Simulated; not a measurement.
# ZrBr2Cl: what a guessed cell relaxes into

Aim: relax a trial structure of ZrBr2Cl and see where it ends.

Computed with an electronic-structure code (DFT PBE, scalar-relativistic, plane waves, PAW, unless a step's input says otherwise).

1 further run of the same task is left out (it didn't finish).

### 1 Starting point

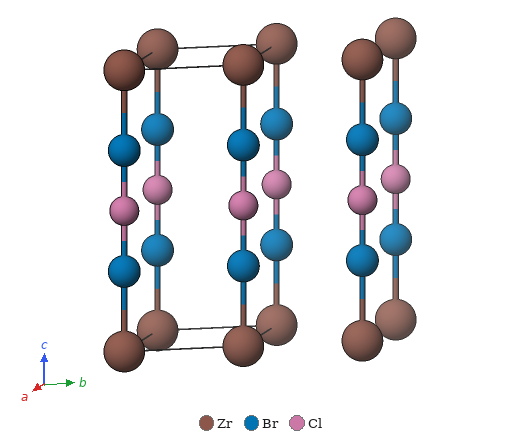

Start, viewed slightly off an axis; zirconium brown, bromine blue, chlorine pink. 1×2×1 cells are drawn. Atoms on the faces are drawn again on the opposite ones.

Coordinates:

```cif
data_structure
_symmetry_space_group_name_H-M 'P6/mmm'
_symmetry_Int_Tables_number 191
_cell_length_a 3.9772
_cell_length_b 3.9772
_cell_length_c 9.2503
_cell_angle_alpha 90.000
_cell_angle_beta 90.000
_cell_angle_gamma 120.000
_cell_volume 126.72
loop_
_atom_site_label
_atom_site_type_symbol
_atom_site_symmetry_multiplicity
_atom_site_Wyckoff_symbol
_atom_site_fract_x
_atom_site_fract_y
_atom_site_fract_z
_atom_site_occupancy
Zr1 Zr 1 a 0.00000 0.00000 0.00000 1
Br1 Br 2 e 0.00000 0.00000 0.71500 1
Cl1 Cl 1 b 0.00000 0.00000 0.50000 1
```

The cell is invented: random cell by space group and Wyckoff sites (P6/mmm, No. 191). Its size is a rough estimate.

### 2 Probe: one point on a coarse mesh

File input.yaml:

```yaml
crystal:
  lattice:
    - [3.97724826, 0.0, 0.0]
    - [-1.98862413, 3.44439803, 0.0]
    - [0.0, 0.0, 9.25032045]
  atoms:
    - { symbol: Zr, position: [0.0, 0.0, 0.0] }
    - { symbol: Br, position: [0.0, 0.0, 0.71500404] }
    - { symbol: Br, position: [0.0, 0.0, 0.28499596] }
    - { symbol: Cl, position: [0.0, 0.0, 0.5] }
basis:
  ecutwfc: 420
kpoints:
  mp_grid: { grid: [6, 6, 2] }
hamiltonian:
  xc: pbe
scf:
  occupations: { method: gaussian, width: 0.1 }
  lower_state_search: "off"
output:
  forces: true
  stress: true
  eigenvalues: true
```

Run with:

```bash
$ dft run input.yaml --threads 1 --pin off --max-ram 2048MiB --backend cpu --events-out ev --progress --plain --runs-dir out
```

What it wrote (excerpt; [...] marks lines left out):

```text
[...]
SCF converged after 11 iterations
Free energy (F): -10825.752068 eV
[...]
E sigma→0 (E₀):  -10825.731890 eV
Entropy (-TS):   -0.040355 eV (-10.089 meV/atom)
Fermi energy:    5.720383 eV
[...]
--- Forces (eV/Å), atoms counted from 1 ---
  atom   1  Zr     0.00000000     0.00000000     0.00000000
  atom   2  Br     0.00000000    -0.00000000     9.58541373
  atom   3  Br     0.00000000     0.00000000    -9.58541373
  atom   4  Cl    -0.00000000    -0.00000000     0.00000000
[...]
--- Stress (GPa, compression-positive) ---
       -3.485852       0.000000       0.000000
        0.000000      -3.485852       0.000000
        0.000000       0.000000      47.626296
  P = ⅓ Tr σ = 13.5515 GPa (135.515 kbar)
--- Band table (eV; the first three rows and the last of 14) ---
  k-point 0: bands = ["-44.6392", "-22.8177", "-22.4956", "-22.4956", "-14.9571", "-12.2307", "-8.9570", "-3.7250", "-0.4382", "-0.4382", "1.1624", "1.8726", "1.8726", "3.1696", "3.8413", "3.8413", "6.0514", "6.0514", "6.8793", "6.8793", "7.6588"]
[...]
```

It took 2.6 s on 1 thread of Intel Xeon 6975P-C (Granite Rapids), shared host; peak memory 0.4 GiB.

From the probe: pressure 13.6 GPa, largest force 9.59 eV/Å, gap on this mesh none (metal). A cheap, loose relaxation comes first.

### 3 Rough relaxation on the coarse mesh

input.yaml, as its differences from that of step 2:

```diff
@@ -23 +23,6 @@
   eigenvalues: true
+relax:
+  adjacent_minimum: "off"
+  f_tol: 0.04
+  max_steps: 70
+  cell: { stress_tol: 0.4 }
```

Run with:

```bash
$ dft run input.yaml --threads 1 --pin off --max-ram 2048MiB --backend cpu --events-out ev --progress --plain --runs-dir out
```

What it wrote:

```text
Warning: RAYON_NUM_THREADS=1 ignored (pool sized by the plan → 1); use --threads N
Engine: dft, x86_64-unknown-linux-gnu
Pseudopotentials: kind: paw
Pseudopotential: Zr, paw, valence charge 12, recommended cutoff 420 eV (normal), Zr.paw
Pseudopotential: Br, paw, valence charge 7, recommended cutoff 420 eV (normal), Br.paw
Pseudopotential: Cl, paw, valence charge 7, recommended cutoff 420 eV (normal), Cl.paw
Functional definition: PBE
  parameter kappa = 0.804
  parameter beta = 0.06672455060314922
  exchange = pbe_x(kappa = kappa, mu = beta*pi^2/3)
  correlation = pbe_c(beta = beta)
Crystal: 4 atoms, lattice volume = 126.722 Å³
Basis set: ecut = 420 eV, 2527 PW (Γ), exchange–correlation on 54×54×128 points (8 copies of the dense FFT grid, shifted against one another)
Bands: 21, of which v1, the nominal top of the filled ones, is band 17 counted from 1 (16 counted from 0)
Symmetry: 24 space group operations
Space group: P6/mmm (ITA 191), of the structure as read, at distance tolerance 5.0e-5 Å
k-points: 14 of 72
Non-local potential: Zr, projectors of the file, l = 0: 3, l = 1: 2, l = 2: 2, l = 3: 2
Non-local potential: Br, projectors of the file, l = 0: 2, l = 1: 2, l = 2: 2
Non-local potential: Cl, projectors of the file, l = 0: 2, l = 1: 2, l = 2: 2
PAW form: soft (Blöchl's): semilocal exchange-correlation on the pseudo side does not see the compensation charge
PAW one-centre angular grid: Zr, 590 points (default); XC on 64 Gauss nodes
PAW one-centre angular grid: Br, 110 points (default); XC on 64 Gauss nodes
PAW one-centre angular grid: Cl, 110 points (default); XC on 64 Gauss nodes
Initial density: superposition of atomic densities (neutral atoms: chi_scale 0, normalization atom), corrected by the library's trained network
Initial wavefunctions: pseudopotential atomic-orbital guess
Functional: x = pbe(κ = 0.804, μ = 0.2195149727645171), c = pbe(β = 0.06672455060314922)
SCF iter   1: F=—  HF=-10825.780702 eV  |F-HF|=—  |Δ(HF+E_count)|=         —  Δρ=8.55e-3  dr2=3.86e-1  ethr=1.77e-3  ⟨swp⟩=6.6  Hψ=1563  notcnv=0
preconditioner: auto → LDOS  [metal: Δε(μ)=0.054 eV  Ē_g=6.413 eV  σ=0.100 eV  W_gap=0.28  n_scr=24 (ndim 8)  ℏωp=15.1 eV  f_vac=0.033  D(μ)=8.40/eV (n_scr^D=94)  β→1.0]
SCF iter   2: F=—  HF=-10825.773651 eV  |F-HF|=—  |Δ(HF+E_count)|=   7.05e-3  Δρ=8.90e-3  dr2=9.47e-2  ethr=1.17e-3  ⟨swp⟩=2.0  Hψ=447  notcnv=0
SCF iter   3: F=—  HF=-10825.756215 eV  |F-HF|=—  |Δ(HF+E_count)|=   1.74e-2  Δρ=3.23e-3  dr2=3.75e-2  ethr=2.87e-4  ⟨swp⟩=2.0  Hψ=440  notcnv=0
SCF iter   4: F=—  HF=-10825.754757 eV  |F-HF|=—  |Δ(HF+E_count)|=   1.46e-3  Δρ=2.13e-3  dr2=3.03e-2  ethr=1.14e-4  ⟨swp⟩=1.0  Hψ=294  notcnv=0
SCF iter   5: F=—  HF=-10825.752579 eV  |F-HF|=—  |Δ(HF+E_count)|=   2.18e-3  Δρ=1.27e-3  dr2=5.85e-3  ethr=9.18e-5  ⟨swp⟩=1.5  Hψ=301  notcnv=0
SCF iter   6: F=—  HF=-10825.752041 eV  |F-HF|=—  |Δ(HF+E_count)|=   5.39e-4  Δρ=2.46e-4  dr2=9.85e-5  ethr=1.77e-5  ⟨swp⟩=1.9  Hψ=346  notcnv=0
SCF iter   7: F=—  HF=-10825.752068 eV  |F-HF|=—  |Δ(HF+E_count)|=   2.75e-5  Δρ=7.08e-5  dr2=7.31e-6  ethr=2.99e-7  ⟨swp⟩=2.3  Hψ=512  notcnv=0
SCF iter   8: F=—  HF=-10825.752068 eV  |F-HF|=—  |Δ(HF+E_count)|=   3.96e-7  Δρ=2.89e-5  dr2=1.73e-6  ethr=2.22e-8  ⟨swp⟩=2.8  Hψ=526  notcnv=0
SCF iter   9: F=—  HF=-10825.752068 eV  |F-HF|=—  |Δ(HF+E_count)|=   3.27e-8  Δρ=1.69e-5  dr2=4.76e-7  ethr=5.23e-9  ⟨swp⟩=1.9  Hψ=310  notcnv=0
SCF iter  10: F=—  HF=-10825.752068 eV  |F-HF|=—  |Δ(HF+E_count)|=   7.78e-8  Δρ=8.91e-6  dr2=1.24e-7  ethr=1.44e-9  ⟨swp⟩=2.5  Hψ=461  notcnv=0
SCF iter  11: F=-10825.752068 eV  HF=-10825.752068 eV  |F-HF|=1.88e-9  |Δ(HF+E_count)|=   1.97e-8  Δρ=1.27e-6  dr2=3.34e-9  ethr=3.03e-10  ⟨swp⟩=4.9  Hψ=1078  notcnv=0
SCF 1 converged in 11 iterations: F = -10825.752068 eV  dr2 = 3.34e-9
relax step   1: F+E_penalty+E_count = -10825.75206768 eV  Δ(F+E_penalty+E_count) = +0.000e0 eV  max|allowed force component| = 9.585e0 eV/Å  Δτ_max = 0.0000 Å  P = +13.552 GPa  Ω = 126.722 Å³  (11 SCF iters, dr2 threshold 1.00e-7 eV, accepted)
Crystal: 4 atoms, lattice volume = 129.710 Å³
Basis set: ecut = 420 eV, 2565 PW (Γ), exchange–correlation on 54×54×128 points (8 copies of the dense FFT grid, shifted against one another)
Initial density: handed on by an earlier stage of this run
Initial wavefunctions: those handed on with the density
SCF iter   1: F=—  HF=-10829.737131 eV  |F-HF|=—  |Δ(HF+E_count)|=         —  Δρ=1.89e-2  dr2=3.38e0  ethr=3.10e-3  ⟨swp⟩=6.1  Hψ=1436  notcnv=0
preconditioner: auto → LDOS  [insulator: Δε(μ)=0.572 eV  Ē_g=6.493 eV  σ=0.100 eV  W_gap=0.70  n_scr=24 (ndim 8)  ℏωp=14.9 eV  f_vac=0.059  D(μ)=2.36/eV (n_scr^D=4)  ε∞_Penn≈6.3  β→1.0]
SCF iter   2: F=—  HF=-10829.262464 eV  |F-HF|=—  |Δ(HF+E_count)|=   4.75e-1  Δρ=1.67e-2  dr2=6.94e-1  ethr=3.10e-3  ⟨swp⟩=2.2  Hψ=536  notcnv=0
SCF iter   3: F=—  HF=-10829.227703 eV  |F-HF|=—  |Δ(HF+E_count)|=   3.48e-2  Δρ=1.93e-2  dr2=2.11e0  ethr=2.10e-3  ⟨swp⟩=2.5  Hψ=606  notcnv=0  defer=3  recentre
SCF iter   4: F=—  HF=-10829.143025 eV  |F-HF|=—  |Δ(HF+E_count)|=   8.47e-2  Δρ=7.60e-3  dr2=3.28e-1  ethr=2.10e-3  ⟨swp⟩=2.4  Hψ=492  notcnv=0
SCF iter   5: F=—  HF=-10829.094214 eV  |F-HF|=—  |Δ(HF+E_count)|=   4.88e-2  Δρ=1.82e-3  dr2=8.47e-3  ethr=9.93e-4  ⟨swp⟩=1.6  Hψ=383  notcnv=0  defer=1
SCF iter   6: F=—  HF=-10829.092836 eV  |F-HF|=—  |Δ(HF+E_count)|=   1.38e-3  Δρ=4.30e-4  dr2=3.90e-4  ethr=2.57e-5  ⟨swp⟩=2.3  Hψ=472  notcnv=0  defer=1
SCF iter   7: F=—  HF=-10829.093254 eV  |F-HF|=—  |Δ(HF+E_count)|=   4.18e-4  Δρ=9.07e-4  dr2=4.13e-3  ethr=1.18e-6  ⟨swp⟩=2.1  Hψ=449  notcnv=0  defer=1
SCF iter   8: F=—  HF=-10829.093089 eV  |F-HF|=—  |Δ(HF+E_count)|=   1.64e-4  Δρ=5.68e-4  dr2=1.63e-3  ethr=1.18e-6  ⟨swp⟩=2.0  Hψ=518  notcnv=0  defer=1
SCF iter   9: F=—  HF=-10829.092981 eV  |F-HF|=—  |Δ(HF+E_count)|=   1.09e-4  Δρ=1.91e-4  dr2=1.83e-4  ethr=1.18e-6  ⟨swp⟩=1.1  Hψ=292  notcnv=0  defer=1
SCF iter  10: F=—  HF=-10829.092968 eV  |F-HF|=—  |Δ(HF+E_count)|=   1.31e-5  Δρ=3.35e-5  dr2=5.82e-6  ethr=5.55e-7  ⟨swp⟩=1.0  Hψ=291  notcnv=0  defer=1
SCF iter  11: F=-10829.092967 eV  HF=-10829.092967 eV  |F-HF|=7.43e-9  |Δ(HF+E_count)|=   3.06e-7  Δρ=2.11e-6  dr2=9.88e-9  ethr=1.21e-9  ⟨swp⟩=4.8  Hψ=1247  notcnv=0
SCF 2 converged in 11 iterations: F = -10829.092967 eV  dr2 = 9.88e-9
relax step   2: F+E_penalty+E_count = -10829.09296733 eV  Δ(F+E_penalty+E_count) = -3.341e0 eV  max|allowed force component| = 3.482e0 eV/Å  Δτ_max = 0.1953 Å  P = +4.892 GPa  Ω = 129.710 Å³  energy of the carried Pulay correction = -2.028e-4 eV  (11 SCF iters, dr2 threshold 4.00e-7 eV, accepted)
Crystal: 4 atoms, lattice volume = 120.388 Å³
Basis set: ecut = 420 eV, 2349 PW (Γ), exchange–correlation on 54×54×128 points (8 copies of the dense FFT grid, shifted against one another)
iter 1 solved again at ethr=2.08e-3 eV; its pass at ethr=3.10e-3 eV (dr2=6.87e-1 eV) is discarded
SCF iter   1: F=—  HF=-10830.072669 eV  |F-HF|=—  |Δ(HF+E_count)|=         —  Δρ=1.11e-2  dr2=6.82e-1  ethr=2.08e-3  ⟨swp⟩=1.0  Hψ=1882  notcnv=0
preconditioner: auto → LDOS  [insulator: Δε(μ)=0.165 eV  Ē_g=6.965 eV  σ=0.100 eV  W_gap=0.58  n_scr=24 (ndim 8)  ℏωp=16.9 eV  f_vac=0.020  D(μ)=4.14/eV (n_scr^D=36)  ε∞_Penn≈6.9  β→1.0]
SCF iter   2: F=—  HF=-10829.999087 eV  |F-HF|=—  |Δ(HF+E_count)|=   7.36e-2  Δρ=5.14e-3  dr2=1.53e-2  ethr=2.07e-3  ⟨swp⟩=1.7  Hψ=352  notcnv=0
SCF iter   3: F=—  HF=-10830.001160 eV  |F-HF|=—  |Δ(HF+E_count)|=   2.07e-3  Δρ=9.48e-4  dr2=1.62e-3  ethr=4.65e-5  ⟨swp⟩=2.2  Hψ=545  notcnv=0
SCF iter   4: F=—  HF=-10830.001278 eV  |F-HF|=—  |Δ(HF+E_count)|=   1.18e-4  Δρ=4.04e-4  dr2=3.24e-4  ethr=4.91e-6  ⟨swp⟩=2.2  Hψ=473  notcnv=0
SCF iter   5: F=—  HF=-10830.001218 eV  |F-HF|=—  |Δ(HF+E_count)|=   5.97e-5  Δρ=1.12e-4  dr2=4.33e-5  ethr=9.81e-7  ⟨swp⟩=2.0  Hψ=454  notcnv=0  defer=1
SCF iter   6: F=—  HF=-10830.001219 eV  |F-HF|=—  |Δ(HF+E_count)|=   4.65e-7  Δρ=3.47e-5  dr2=2.57e-6  ethr=1.31e-7  ⟨swp⟩=2.1  Hψ=421  notcnv=0  defer=1
SCF iter   7: F=-10830.001219 eV  HF=-10830.001219 eV  |F-HF|=3.30e-7  |Δ(HF+E_count)|=   2.46e-7  Δρ=8.54e-6  dr2=3.74e-7  ethr=1.21e-9  ⟨swp⟩=7.5  Hψ=1471  notcnv=0
SCF 3 converged in 7 iterations: F = -10830.001219 eV  dr2 = 3.74e-7
relax step   3: F+E_penalty+E_count = -10830.00121854 eV  Δ(F+E_penalty+E_count) = -9.083e-1 eV  max|allowed force component| = 1.383e0 eV/Å  Δτ_max = 0.1042 Å  P = +3.379 GPa  Ω = 120.388 Å³  energy of the carried Pulay correction = +4.461e-4 eV  (7 SCF iters, dr2 threshold 4.00e-7 eV, accepted)
[... 13 lines left out ...]
relax step   4: F+E_penalty+E_count = -10830.27639794 eV  Δ(F+E_penalty+E_count) = -2.752e-1 eV  max|allowed force component| = 5.506e-1 eV/Å  Δτ_max = 0.0664 Å  P = +0.819 GPa  Ω = 124.496 Å³  energy of the carried Pulay correction = +1.542e-4 eV  (8 SCF iters, dr2 threshold 4.00e-7 eV, accepted)
[... 13 lines left out ...]
relax step   5: F+E_penalty+E_count = -10830.31791307 eV  Δ(F+E_penalty+E_count) = -4.152e-2 eV  max|allowed force component| = 1.400e-1 eV/Å  Δτ_max = 0.0490 Å  P = +0.909 GPa  Ω = 125.254 Å³  energy of the carried Pulay correction = +1.014e-4 eV  (8 SCF iters, dr2 threshold 4.00e-7 eV, accepted)
[... 11 lines left out ...]
relax step   6: F+E_penalty+E_count = -10830.32862160 eV  Δ(F+E_penalty+E_count) = -1.071e-2 eV  max|allowed force component| = 1.064e-1 eV/Å  Δτ_max = 0.0039 Å  P = -0.154 GPa  Ω = 126.210 Å³  energy of the carried Pulay correction = +3.525e-5 eV  (6 SCF iters, dr2 threshold 4.00e-7 eV, accepted)
[... 10 lines left out ...]
relax step   7: F+E_penalty+E_count = -10830.32948904 eV  Δ(F+E_penalty+E_count) = -8.674e-4 eV  max|allowed force component| = 5.658e-4 eV/Å  Δτ_max = 0.0051 Å  P = +0.009 GPa  Ω = 126.415 Å³  energy of the carried Pulay correction = +2.111e-5 eV  (5 SCF iters, dr2 threshold 4.00e-7 eV, accepted)
Basis set: ecut = 420 eV, 2483 PW (Γ), exchange–correlation on 54×54×144 points (8 copies of the dense FFT grid, shifted against one another)
Initial wavefunctions: pseudopotential atomic-orbital guess (no wavefunctions were taken with the density)
iter 1 solved again at ethr=1.18e-7 eV; its pass at ethr=3.10e-3 eV (dr2=3.90e-5 eV) is discarded
SCF iter   1: F=—  HF=-10830.331102 eV  |F-HF|=—  |Δ(HF+E_count)|=         —  Δρ=1.54e-4  dr2=3.41e-6  ethr=1.18e-7  ⟨swp⟩=4.0  Hψ=2543  notcnv=0
preconditioner: auto → LDOS  [metal: Δε(μ)=0.097 eV  Ē_g=6.738 eV  σ=0.100 eV  W_gap=0.45  n_scr=24 (ndim 8)  ℏωp=16.5 eV  f_vac=0.033  D(μ)=1.96/eV (n_scr^D=4)  β→1.0]
SCF iter   2: F=—  HF=-10830.331137 eV  |F-HF|=—  |Δ(HF+E_count)|=   3.51e-5  Δρ=1.44e-5  dr2=6.16e-7  ethr=1.03e-8  ⟨swp⟩=2.0  Hψ=502  notcnv=0
SCF iter   3: F=—  HF=-10830.331137 eV  |F-HF|=—  |Δ(HF+E_count)|=   8.63e-9  Δρ=8.75e-6  dr2=4.91e-7  ethr=1.87e-9  ⟨swp⟩=2.4  Hψ=484  notcnv=0
SCF iter   4: F=—  HF=-10830.331137 eV  |F-HF|=—  |Δ(HF+E_count)|=   5.05e-8  Δρ=2.27e-6  dr2=7.30e-9  ethr=1.49e-9  ⟨swp⟩=1.9  Hψ=315  notcnv=0
SCF iter   5: F=-10830.331137 eV  HF=-10830.331137 eV  |F-HF|=1.93e-10  |Δ(HF+E_count)|=   1.29e-9  Δρ=5.67e-7  dr2=4.25e-10  ethr=7.76e-12  ⟨swp⟩=6.7  Hψ=1340  notcnv=0
SCF 8 converged in 5 iterations: F = -10830.331137 eV  dr2 = 4.25e-10
relax step   8: F+E_penalty+E_count = -10830.33113699 eV  Δ(F+E_penalty+E_count) = -1.648e-3 eV  max|allowed force component| = 3.545e-3 eV/Å  Δτ_max = 0.0000 Å  P = +0.021 GPa  Ω = 126.415 Å³  stress off target by 5.11e-2 GPa  SCF on the basis re-selected at this cell (its energy is not comparable with the rows above)  (5 SCF iters)
basis re-selected at this cell: Δ(F+E_penalty+E_count) = -1.648e-3 eV, ΔP = +0.013 GPa vs the last step (what re-selecting the basis moved, of the pressure what is left beyond the Pulay correction that the steps carried, after the strain that the cell walked since its last selection, with what the two solves' SCF thresholds leave and, on support functions, any second-order correction that the steps lacked; it is no measure of the basis error at this ecutwfc). The dense FFT grid was sized anew with the basis: this SCF ran on 27×27×72 points, the steps before it on 27×27×64, so part of this shift can come from that change (see relax.cell in the input reference). This SCF's stress stands 5.11e-2 GPa from its target on what of the cell is left free (relax.cell.stress_tol is 4.00e-1 GPa) and its largest allowed force component is 3.54e-3 eV/Å (relax.f_tol is 4.00e-2 eV/Å): within both
SCF converged after 5 iterations
Free energy (F): -10830.331137 eV
Harris-Foulkes:  -10830.331137 eV  (|F-HF|=1.93e-10)
Internal energy: -10830.321347 eV  (E = F + TS)
E sigma→0 (E₀):  -10830.326242 eV
Entropy (-TS):   -0.009790 eV (-2.448 meV/atom)
Fermi energy:    3.871920 eV
--- Per-component energies (eV) ---
  E_band       = -269.967825
  E_kinetic    = 753.166963
  E_local      = -1835.457295  (includes V_loc(G=0)·N_el)
  E_nonlocal   = 250.078567
  E_hartree    = 587.905501
  E_xc         = -792.597029
  E_vxc        = -513.230710  (∫ρ·V_xc dr)
  E_paw        = -8106.591092  (= ΣΔE_a)
  E_vpaw       = -100.336478  (= ΣTr[D̂ρ^β])
  E_aug_tail   = 0.000113  (compensation charges beyond the density's cutoff)
  E_ewald      = -1686.827076
  E_smearing   = -0.009790  (= −TS)
  E_closure    = -0.000000  (closes the sum)
  Σ components = -10830.331137   (vs F -10830.331137, Δ=0.00e0)
--- Forces (eV/Å), atoms counted from 1 ---
  atom   1  Zr     0.00000000    -0.00000000     0.00000000
  atom   2  Br     0.00000000     0.00000000     0.00354494
  atom   3  Br     0.00000000    -0.00000000    -0.00354494
  atom   4  Cl    -0.00000000     0.00000000     0.00000000
  max |Σ_I F_I| component: 8.67e-19 eV/Å
--- Stress (GPa, compression-positive) ---
        0.006567      -0.000000      -0.000000
       -0.000000       0.006567      -0.000000
       -0.000000      -0.000000       0.051120
  P = ⅓ Tr σ = 0.0214 GPa (0.214 kbar)
--- Band table (eV; the first three rows and the last of 14) ---
  k-point 0: bands = ["-45.9206", "-23.9980", "-23.8497", "-23.8497", "-11.5561", "-11.1156", "-9.4086", "-0.7045", "-0.6444", "1.2965", "2.0172", "2.0172", "2.3397", "2.3397", "3.7858", "3.7858", "3.9949", "4.5157", "4.5157", "6.3185", "6.3185"]
  k-point 1: bands = ["-45.9206", "-23.9980", "-23.8497", "-23.8497", "-11.4281", "-11.2882", "-9.3426", "-1.6334", "0.9036", "1.2066", "1.9489", "1.9489", "2.4620", "2.4620", "3.1366", "3.6968", "3.6968", "4.5157", "4.5157", "6.3733", "6.3733"]
  k-point 2: bands = ["-45.9178", "-23.9932", "-23.8845", "-23.8583", "-11.4719", "-11.0311", "-9.3486", "-0.6086", "-0.5119", "1.2137", "1.2864", "1.8768", "2.1785", "2.1930", "3.3675", "3.6952", "4.0803", "4.2346", "4.9117", "5.9057", "6.2387"]
  k-point 13: bands = ["-45.9083", "-23.9763", "-23.9465", "-23.9465", "-11.0226", "-10.8907", "-9.0596", "-1.1305", "0.2298", "0.2298", "0.6220", "0.6220", "1.4613", "2.5701", "2.5701", "3.3662", "4.1112", "4.1112", "5.3803", "5.3803", "7.1327"]
--- Relaxed structure (7 steps of the walk, 7 accepted, 1 SCFs on fresh bases) ---
  F+E_penalty+E_count = -10830.33113699 eV   max|allowed force component| = 3.545e-3 eV/Å   (the final SCF, on the basis selected at the relaxed cell)
  cell:  # Å, volume = 126.4152 Å³
    - [3.7569519695009106, 0.0, 0.0]
    - [-1.8784759847504553, 3.253615846385768, 0.0]
    - [0.0, 0.0, 10.341828663104767]
  atoms:
    - { symbol: Zr, position: [2.1717699293966626e-43, -1.030646307000494e-43, 1.5002494111233149e-18] }
    - { symbol: Br, position: [-7.60439183134156e-44, -3.2872192739068396e-43, 0.7608246822385616] }
    - { symbol: Br, position: [-8.217086512389255e-43, -2.1155371564746987e-43, 0.23917531776143847] }
    - { symbol: Cl, position: [6.805755766126749e-43, 6.433402737382033e-43, 0.5] }
```

Run time: 18 s. Hardware: 1 thread of Intel Xeon 6975P-C (Granite Rapids), shared host; peak memory 0.4 GiB.

Relaxation path:

| step | E - E(step 1) (eV/cell) | largest force component (eV/Å) | pressure (GPa) | volume (Å³) |
| --- | --- | --- | --- | --- |
| 1 | 0.0000 | 9.5854 | 13.55 | 126.72 |
| 2 | -3.3409 | 3.4818 | 4.89 | 129.71 |
| 3 | -4.2492 | 1.3829 | 3.38 | 120.39 |
| 4 | -4.5243 | 0.5506 | 0.82 | 124.50 |
| 5 | -4.5658 | 0.1400 | 0.91 | 125.25 |
| 6 | -4.5766 | 0.1064 | -0.15 | 126.21 |
| 7 | -4.5774 | 0.0006 | 0.01 | 126.42 |
| 8 | -4.5791 | 0.0035 | 0.02 | 126.42 |

Step 1 is the start. Step 8 repeats the geometry before it on a plane-wave basis chosen anew for that cell, so its energy need not be comparable with the rows above.

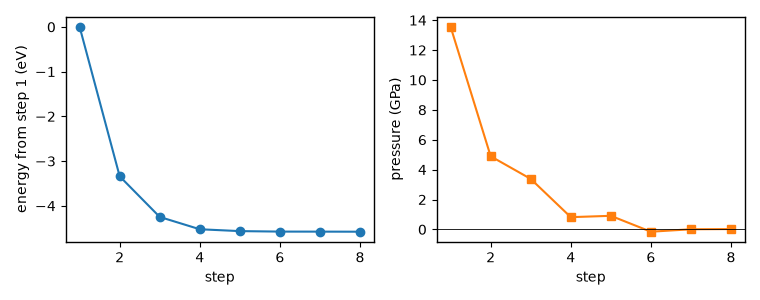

Energy and pressure along the relaxation.

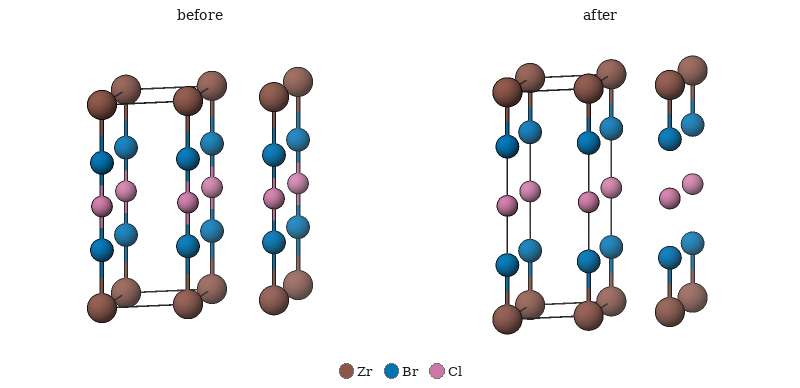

The structure before (left) and after (right) the relaxation, drawn at the same scale.

|  | before | after | change |
| --- | --- | --- | --- |
| a (Å) | 3.977 | 3.757 | -5.5 % |
| b (Å) | 3.977 | 3.757 | -5.5 % |
| c (Å) | 9.250 | 10.342 | +11.8 % |
| volume (Å³/atom) | 31.68 | 31.60 | -0.2 % |
| shortest distance (Å) | 1.989 | 2.474 | +24.4 % |
| space group (0.01 Å) | P6/mmm | P6/mmm | same |

Forces and stress were held to the start's 24 operations: a distortion of lower symmetry was not tested.

[end of part 1 of 3]
